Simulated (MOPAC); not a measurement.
Run report: Si2N2H8 (charge +1), single-point calculation

System: Si2N2H8, charge +1, multiplicity 2.
Method: MNDO, unrestricted (MOPAC 23.2.5).

The geometry was optimised with MNDO.

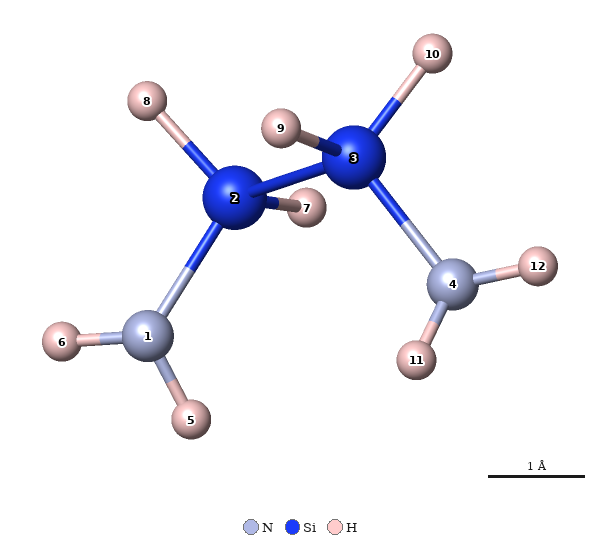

Figure 1. The structure as given in the input (ball-and-stick view, seen at a tilt; atoms are numbered from 1 in the order of the input).

Key numbers:

- outcome: converged
- total energy: −25.561941 hartree
- dispersion energy: 0.000000 hartree
- heat of formation: 178.98 kcal/mol
- basis functions: 24
- ⟨S²⟩: 0.782
- hardware: 1 thread of Intel Xeon @ 2.90GHz (Ice Lake), 64 GiB of memory available, shared host
- peak memory: 0.072 GiB

Notes:

MOPAC's energies along a path are heats of formation.

Input (run.mop):
```
MNDO DOUBLET CHARGE=1 DISP 1SCF AUX(PRECISION=9) THREADS=1


N     -1.244391 +1     1.578059 +1    -0.231331 +1
Si     0.385019 +1     1.194358 +1     0.191471 +1
Si     0.618188 +1    -0.941382 +1     0.611933 +1
N      0.081721 +1    -1.906128 +1    -0.715557 +1
H     -1.570097 +1     1.357249 +1    -1.142442 +1
H     -1.603145 +1     2.467160 +1     0.026619 +1
H      1.230384 +1     1.613367 +1    -0.825307 +1
H      0.694618 +1     1.959084 +1     1.303579 +1
H     -0.069532 +1    -1.317429 +1     1.756377 +1
H      1.947206 +1    -1.267027 +1     0.824393 +1
H     -0.892481 +1    -2.032236 +1    -0.856773 +1
H      0.541428 +1    -2.768733 +1    -0.889757 +1
```

Launched with:
```bash
mopac run.mop
```

Output:
```
MOPAC v23.2.5
MNDO CALCULATION RESULTS

 *  MNDO       - The MNDO Hamiltonian to be used
 *  DOUBLET    - SPIN STATE DEFINED AS A DOUBLET
 *
 *
 *
 *                 CHARGE ON SYSTEM = +1
 *
 *
 *
 *  1SCF       - DO 1 SCF AND THEN STOP
 *  THREADS=1  - MULTI-THREADING NOT USED
 *  AUX        - OUTPUT AUXILIARY INFORMATION
 *  DISP       - PRINT DISPERSION AND HYDROGEN BOND ENERGIES
MNDO DOUBLET CHARGE=1 DISP 1SCF AUX(PRECISION=9) THREADS=1

   ATOM   CHEMICAL          X               Y               Z
  NUMBER   SYMBOL      (ANGSTROMS)     (ANGSTROMS)     (ANGSTROMS)

     1       N         -1.24439100  *   1.57805900  *  -0.23133100  *
     2      Si          0.38501900  *   1.19435800  *   0.19147100  *
     3      Si          0.61818800  *  -0.94138200  *   0.61193300  *
     4       N          0.08172100  *  -1.90612800  *  -0.71555700  *
     5       H         -1.57009700  *   1.35724900  *  -1.14244200  *
     6       H         -1.60314500  *   2.46716000  *   0.02661900  *
     7       H          1.23038400  *   1.61336700  *  -0.82530700  *
     8       H          0.69461800  *   1.95908400  *   1.30357900  *
     9       H         -0.06953200  *  -1.31742900  *   1.75637700  *
    10       H          1.94720600  *  -1.26702700  *   0.82439300  *
    11       H         -0.89248100  *  -2.03223600  *  -0.85677300  *
    12       H          0.54142800  *  -2.76873300  *  -0.88975700  *

          CARTESIAN COORDINATES

    NO.       ATOM           X           Y           Z

     1         N         -1.2444      1.5781     -0.2313
     2        Si          0.3850      1.1944      0.1915
     3        Si          0.6182     -0.9414      0.6119
     4         N          0.0817     -1.9061     -0.7156
     5         H         -1.5701      1.3572     -1.1424
     6         H         -1.6031      2.4672      0.0266
     7         H          1.2304      1.6134     -0.8253
     8         H          0.6946      1.9591      1.3036
     9         H         -0.0695     -1.3174      1.7564
    10         H          1.9472     -1.2670      0.8244
    11         H         -0.8925     -2.0322     -0.8568
    12         H          0.5414     -2.7687     -0.8898

           Empirical Formula: H8 N2 Si2  =    12 atoms

      MOLECULAR POINT GROUP   :   C2

 DOUBLET STATE CALCULATION

          UHF CALCULATION, NO. OF ALPHA ELECTRONS =   13
                           NO. OF BETA  ELECTRONS =   12

 -------------------------------------------------------------------------------
 MNDO DOUBLET CHARGE=1 DISP 1SCF AUX(PRECISION=9) THREADS=1

     1SCF WAS SPECIFIED, SO BFGS WAS NOT USED
     SCF FIELD WAS ACHIEVED

                              MNDO CALCULATION

          FINAL HEAT OF FORMATION =        178.97818 KCAL/MOL =     748.84469 KJ/MOL

          TOTAL ENERGY            =     -16040.35984 KCAL/MOL = ELECTRONIC ENERGY + CORE-CORE REPULSION
          ENERGY OF ATOMS         =      16219.33802 KCAL/MOL
                              SUM =        178.97818 KCAL/MOL
          DISPERSION ENERGY       =          0.00000 KCAL/MOL
                              SUM =        178.97818 KCAL/MOL = FINAL HEAT OF FORMATION

          TOTAL ENERGY            =       -695.57584 EV
          ELECTRONIC ENERGY       =      -2242.27561 EV
          CORE-CORE REPULSION     =       1546.69977 EV
          COSMO AREA              =        135.90 SQUARE ANGSTROMS
          COSMO VOLUME            =        130.78 CUBIC ANGSTROMS

          IONIZATION POTENTIAL    =         14.467016 EV
          ALPHA SOMO LUMO (EV)    =        -14.907 -5.240
          BETA  SOMO LUMO (EV)    =        -14.467 -8.375
          NO. OF ALPHA ELECTRONS  =         13
          NO. OF BETA  ELECTRONS  =         12
          MOLECULAR WEIGHT        =         92.2476         POINT GROUP:  C2

          MOLECULAR DIMENSIONS (Angstroms)

            Atom       Atom       Distance
            H    12    H     6     5.73180
            H     7    H     9     3.71251
            H    11    H    10     3.35282

          SCF CALCULATIONS        =          1

          WALL-CLOCK TIME         =      0.008 SECONDS
          COMPUTATION TIME        =      0.009 SECONDS

   ATOM   CHEMICAL          X               Y               Z
  NUMBER   SYMBOL      (ANGSTROMS)     (ANGSTROMS)     (ANGSTROMS)

     1       N         -1.24439100  *   1.57805900  *  -0.23133100  *
     2      Si          0.38501900  *   1.19435800  *   0.19147100  *
     3      Si          0.61818800  *  -0.94138200  *   0.61193300  *
     4       N          0.08172100  *  -1.90612800  *  -0.71555700  *
     5       H         -1.57009700  *   1.35724900  *  -1.14244200  *
     6       H         -1.60314500  *   2.46716000  *   0.02661900  *
     7       H          1.23038400  *   1.61336700  *  -0.82530700  *
     8       H          0.69461800  *   1.95908400  *   1.30357900  *
     9       H         -0.06953200  *  -1.31742900  *   1.75637700  *
    10       H          1.94720600  *  -1.26702700  *   0.82439300  *
    11       H         -0.89248100  *  -2.03223600  *  -0.85677300  *
    12       H          0.54142800  *  -2.76873300  *  -0.88975700  *

                             CARTESIAN COORDINATES

   1    N       -1.244391000     1.578059000    -0.231331000
   2   Si        0.385019000     1.194358000     0.191471000
   3   Si        0.618188000    -0.941382000     0.611933000
   4    N        0.081721000    -1.906128000    -0.715557000
   5    H       -1.570097000     1.357249000    -1.142442000
   6    H       -1.603145000     2.467160000     0.026619000
   7    H        1.230384000     1.613367000    -0.825307000
   8    H        0.694618000     1.959084000     1.303579000
   9    H       -0.069532000    -1.317429000     1.756377000
  10    H        1.947206000    -1.267027000     0.824393000
  11    H       -0.892481000    -2.032236000    -0.856773000
  12    H        0.541428000    -2.768733000    -0.889757000

           Empirical Formula: H8 N2 Si2  =    12 atoms

      MOLECULAR POINT GROUP   :   C2

          ALPHA EIGENVALUES
 -39.42778 -37.99809 -27.26791 -22.53355 -22.40665 -21.96370 -20.16911 -19.81954
 -17.46568 -17.41106 -16.55761 -16.24234 -14.90746  -5.23957  -3.46865  -3.29507
  -3.13448  -2.95435  -2.14174  -2.06246   0.60913   0.61460   1.17799   1.19337

           BETA EIGENVALUES
 -38.95195 -37.49962 -26.82316 -22.35179 -22.26779 -21.69387 -19.89481 -19.34139
 -17.07134 -16.88818 -15.61875 -14.46702  -8.37505  -5.10424  -3.12344  -3.11263
  -2.91218  -2.84965  -2.03972  -1.91766   0.75533   0.76435   1.32508   1.34756

              NET ATOMIC CHARGES AND DIPOLE CONTRIBUTIONS

  ATOM NO.   TYPE          CHARGE      No. of ELECS.   s-Pop       p-Pop
    1          N          -0.539424        5.5394     1.56490     3.97453
    2         Si           1.166216        2.8338     1.08251     1.75127
    3         Si           1.166817        2.8332     1.08243     1.75075
    4          N          -0.539820        5.5398     1.56483     3.97499
    5          H           0.164510        0.8355     0.83549
    6          H           0.184798        0.8152     0.81520
    7          H          -0.224622        1.2246     1.22462
    8          H          -0.251473        1.2515     1.25147
    9          H          -0.224706        1.2247     1.22471
   10          H          -0.251585        1.2516     1.25158
   11          H           0.164477        0.8355     0.83552
   12          H           0.184811        0.8152     0.81519
 DIPOLE           X         Y         Z       TOTAL
 POINT-CHG.     0.667     0.182     0.540     0.878
 HYBRID        -0.986    -0.263    -0.796     1.295
 SUM           -0.319    -0.081    -0.256     0.417

          ATOMIC ORBITAL ELECTRON POPULATIONS

     Atom    s        px        py        pz
    1  N   1.56490   1.38651   1.30922   1.27880
    2 Si   1.08251   0.51776   0.61215   0.62137
    3 Si   1.08243   0.61384   0.62139   0.51552
    4  N   1.56483   1.14933   1.28573   1.53993
    5  H   0.83549
    6  H   0.81520
    7  H   1.22462
    8  H   1.25147
    9  H   1.22471
   10  H   1.25158
   11  H   0.83552
   12  H   0.81519

                    (SZ)    =    0.500000
                    (S**2)  =    0.782389

          ATOMIC ORBITAL SPIN POPULATIONS

    Atom   Total    s     px     py     pz
         Atomic
    1  N  0.2420  0.029  0.055  0.091  0.067
    2 Si  0.1092  0.010 -0.010  0.135 -0.026
    3 Si  0.1093  0.010 -0.012  0.097  0.013
    4  N  0.2415  0.029  0.020  0.075  0.117
    5  H -0.0073 -0.007
    6  H  0.0026  0.003
    7  H  0.1195  0.120
    8  H  0.0342  0.034
    9  H  0.1196  0.120
   10  H  0.0341  0.034
   11  H -0.0073 -0.007
   12  H  0.0026  0.003

 *                    *
 * JOB ENDED NORMALLY *
 *                    *

 TOTAL JOB TIME:             0.01 SECONDS

 == MOPAC DONE ==
```
